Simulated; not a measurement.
A series of calculations on C₂H₃NO₂

## 1. Relaxation

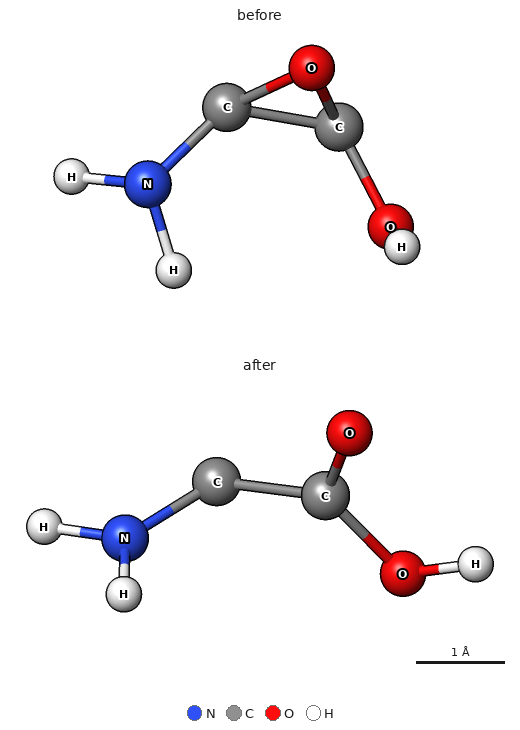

The structure of C$_{2}$H$_{3}$NO$_{2}$ before (top) and after (bottom) a relaxation, at one scale.

The picture is a ball-and-stick view, seen face on.

The run was meant to prepare an end point of a later path (torsion) calculation, from a guessed geometry; whether the relaxed structure still is that end point isn't judged here.

Computed with RKS revPBE-D4/6-31G*.

The input:
```yaml
crystal:
  periodic: [false, false, false]
  atoms:
    - { symbol: "N", position_ang: [-0.1994, 1.25, 0.067] }
    - { symbol: C, position_ang: [0.7004, 0.3965, -0.3568] }
    - { symbol: C, position_ang: [0.5852, -0.93, -0.4654] }
    - { symbol: O, position_ang: [-0.4443, -1.6185, -0.14] }
    - { symbol: O, position_ang: [1.4109, -0.3878, 0.5047] }
    - { symbol: H, position_ang: [-1.1472, 0.8397, 0.1487] }
    - { symbol: H, position_ang: [-0.3287, 2.0246, -0.6455] }
    - { symbol: H, position_ang: [-0.4848, -1.6317, 0.8316] }
basis:
  gaussian: { orbitals: "6-31G*" }
hamiltonian:
  xc: revpbe
  dispersion: d4
relax:
  f_tol: 0.015
  max_steps: 40
```

Run as
```bash
dft run input.yaml --threads 1 --pin off --max-ram 2048MiB --backend cpu --events-out ev --progress --plain --runs-dir out
```

Q: What changed between the two?

A: After 16 accepted moves (17 points after the start) the energy has fallen by 428.7 kJ/mol. The largest force component goes from 5 to 0.0099 eV/Å. The line search rejected the trial step at point 11 of the run, counted from 0. The atom that moves furthest after the best rigid fit is H8 (1.00 Å). By element the largest moves are H 1.00 Å, C 0.65 Å, O 0.61 Å, N 0.48 Å. Some distances before and after: C2–O5 1.365 → 2.372 Å, C3–O5 1.385 → 1.235 Å, C2–C3 1.336 → 1.468 Å, C3–O4 1.281 → 1.375 Å. Bonds break, among them: C2–O5 (1.36 → 2.37 Å). Bond angles that change, for instance: C2–C3–O5 60.2° → 122.5°, C2–N1–H6 113.3° → 126.4°, N1–C2–C3 127.9° → 115.5°. Cost: 25 s on 1 thread of Intel(R) Xeon(R) 6975P-C (Granite Rapids), with other jobs on the host, peak memory 0.16 GiB.

## 2. Relaxation

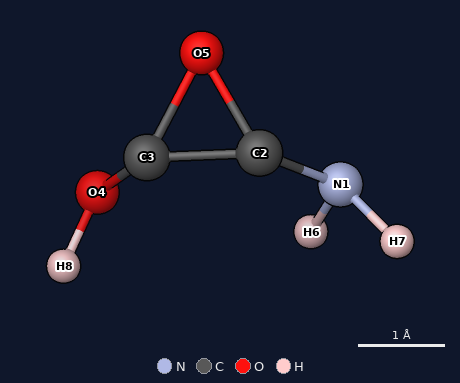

This is the input geometry for a relaxation of C2H3NO2. The picture is a ball-and-stick view, seen at a tilt.

The run was meant to prepare an end point of a later path (torsion) calculation, from a guessed geometry; whether the relaxed structure still is that end point isn't judged here.

The calculation used RKS revPBE-D4/6-31G* in the program.

The input:
```yaml
crystal:
  periodic: [false, false, false]
  atoms:
    - { symbol: "N", position_ang: [-0.1994, 1.25, 0.067] }
    - { symbol: C, position_ang: [0.7004, 0.3965, -0.3568] }
    - { symbol: C, position_ang: [0.5852, -0.93, -0.4654] }
    - { symbol: O, position_ang: [-0.4443, -1.6185, -0.14] }
    - { symbol: O, position_ang: [1.4109, -0.3878, 0.5047] }
    - { symbol: H, position_ang: [-1.1472, 0.8397, 0.1487] }
    - { symbol: H, position_ang: [-0.3287, 2.0246, -0.6455] }
    - { symbol: H, position_ang: [-0.86455, -1.91344, -0.96597] }
basis:
  gaussian: { orbitals: "6-31G*" }
hamiltonian:
  xc: revpbe
  dispersion: d4
relax:
  f_tol: 0.015
  max_steps: 40
```

Launched with:
```bash
dft run input.yaml --threads 1 --pin off --max-ram 2048MiB --backend cpu --events-out ev --progress --plain --runs-dir out
```

What does the optimiser find from here?

Answer. H6 moves most after the best rigid fit: 1.70 Å. By element the largest moves are H 1.70 Å, C 1.34 Å, O 0.76 Å, N 0.36 Å. Some distances before and after: C2–O5 1.365 → 2.490 Å, C2–C3 1.336 → 1.554 Å, C3–O5 1.385 → 1.227 Å, C3–O4 1.281 → 1.356 Å. Bonds break, among them: C2–O5 (1.36 → 2.49 Å). Among the angles between lasting bonds that change: C2–C3–O5 60.2° → 126.7°, N1–C2–C3 127.9° → 105.4°, C2–C3–O4 125.6° → 110.8°. After 29 accepted moves (30 points after the start) the energy has fallen by 427.3 kJ/mol. Largest force component: 4.6 eV/Å at the start, 0.0062 eV/Å at the end. The line search rejected the trial step at point 24 of the run, counted from 0. The run took 40 s on 1 thread of Intel(R) Xeon(R) 6975P-C (Granite Rapids), on a shared host, peak memory 0.17 GiB.

The structure at the end:

```xyz
8

N    -0.2632    1.3526   -0.2729
C    -0.5448    0.1848   -0.8029
C     0.2847   -0.8484    0.0094
O     0.0585   -2.1072   -0.4412
O     1.0509   -0.6068    0.9367
H     0.3997    1.4460    0.5270
H    -0.6851    2.2123   -0.6315
H    -0.5884   -1.9721   -1.1779
```

After the run, drawn alike:

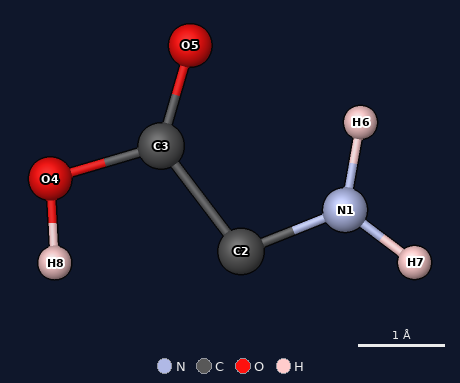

## 3. Path

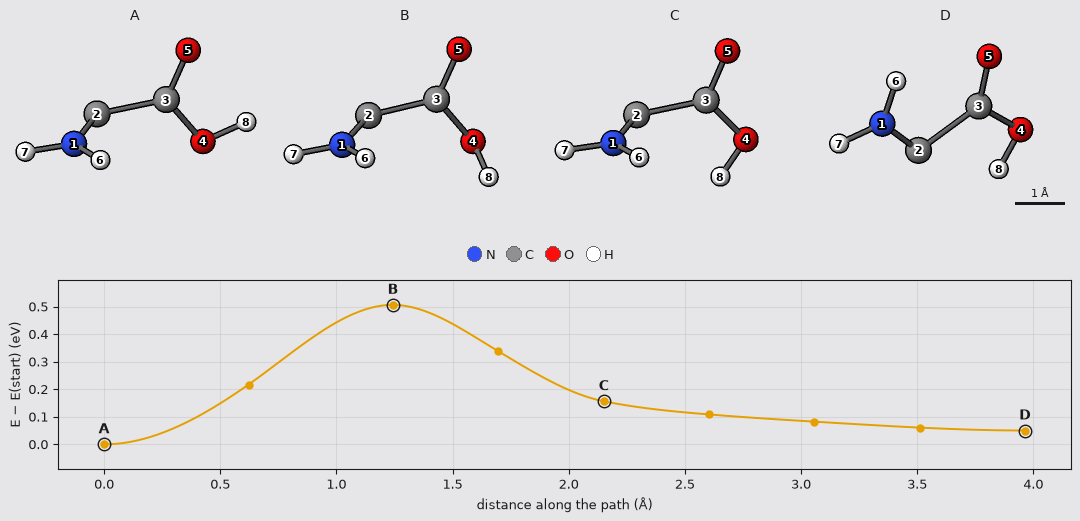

NEB run on C2H3NO2. Images are numbered from 0 (start) to 8 (end). Frames A to D are images 0, 2, 4, 8. Style: ball-and-stick. Shown at a tilt.

Computed with RKS revPBE-D4/6-31G*. Run with 7 movable images; climbing image; force threshold 0.05 eV/Å; iteration limit 60; starting path through a guess of the saddle point.

Q: What happens along the path, and what is the barrier?

A: The energy climbs by 0.51 eV to image 2 and then falls by 0.46 eV, so the end point sits at +0.05 eV. The motion is a rotation about the C3–O4 bond by about 185°, with a turn of about 80° about C2–C3. No bond forms or breaks between the ends. Bond angles that change up to the highest image, for instance: N1–C2–C3 115.5° → 119.7°, C3–O4–H8 104.4° → 107.7°. The band converged in 17 iterations, with a climbing image at the top. At the top, the vibrational analysis gives one imaginary mode (508i cm⁻¹), as a transition state must have.
